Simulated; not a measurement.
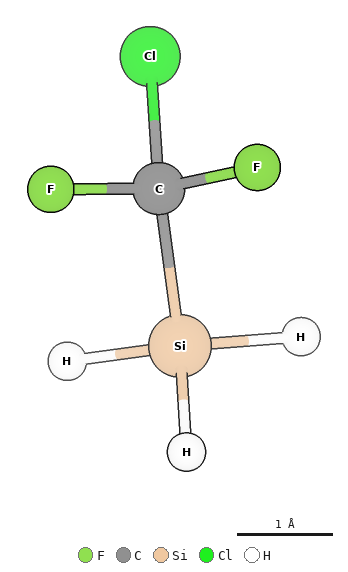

This is the input geometry for a relaxation of CH3ClF2Si. A ball-and-stick model, seen from a free direction.

The start comes from PBE-D4/def2-SVP.

Method: RKS PBE0-D4/def2-TZVP.

The input:
```yaml
crystal:
  periodic: [false, false, false]
  atoms:
    - {symbol: F, position_ang: [1.484433, -0.499999, 1.144287]}
    - {symbol: C, position_ang: [0.948188, -0.098792, -0.036392]}
    - {symbol: F, position_ang: [1.372158, -0.966191, -0.990472]}
    - {symbol: Si, position_ang: [-0.987593, -0.019374, 0.048310]}
    - {symbol: Cl, position_ang: [1.607015, 1.547027, -0.430406]}
    - {symbol: H, position_ang: [-1.359692, 0.953174, 1.124740]}
    - {symbol: H, position_ang: [-1.487263, 0.423990, -1.292156]}
    - {symbol: H, position_ang: [-1.485046, -1.397036, 0.376188]}
basis:
  gaussian: {orbitals: def2-TZVP}
hamiltonian: {xc: pbe0, dispersion: d4}
relax: {f_tol: 0.005, max_steps: 150}
```

Run as
```bash
dft run in.yaml --threads 4 --pin off --events-out ev --progress --plain --max-ram 10444MiB
```

Where does the relaxation end?

The energy falls by 3.00 kJ/mol in 4 accepted moves (5 points after the start). Largest force component: 0.63 eV/Å at the start, 0.0019 eV/Å at the end. The line search rejected the trial step at point 4 of the run, counted from 0. The atom that moves furthest after the best rigid fit is Cl5 (0.034 Å). By element the largest moves are Cl 0.034 Å, H 0.024 Å, F 0.018 Å, C 0.015 Å, Si 0.002 Å. Near-neighbour distances that change, for instance: C2–Cl5 1.816 → 1.784 Å, Si4–H6 1.498 → 1.479 Å, C2–Si4 1.939 → 1.926 Å, C2–F3 1.357 → 1.347 Å. Cost: 20 s on 4 threads of Arm Neoverse V1, on a shared host.

History of the run:

```csv
step,"E − E(0), kJ/mol","largest force component, eV/Å",note
0,0.00,0.6274,
1,-2.56,0.2615,
2,-2.97,0.0939,
3,-2.99,0.0449,
4,-2.61,0.3949,rejected
5,-3.00,0.0019,
```

The structure at the end:

```xyz
8

F     1.4762   -0.4928    1.1298
C     0.9342   -0.0934   -0.0367
F     1.3651   -0.9536   -0.9793
Si   -0.9886   -0.0211    0.0488
Cl    1.5861    1.5213   -0.4239
H    -1.3411    0.9451    1.1122
H    -1.4671    0.4218   -1.2792
H    -1.4727   -1.3844    0.3726
```
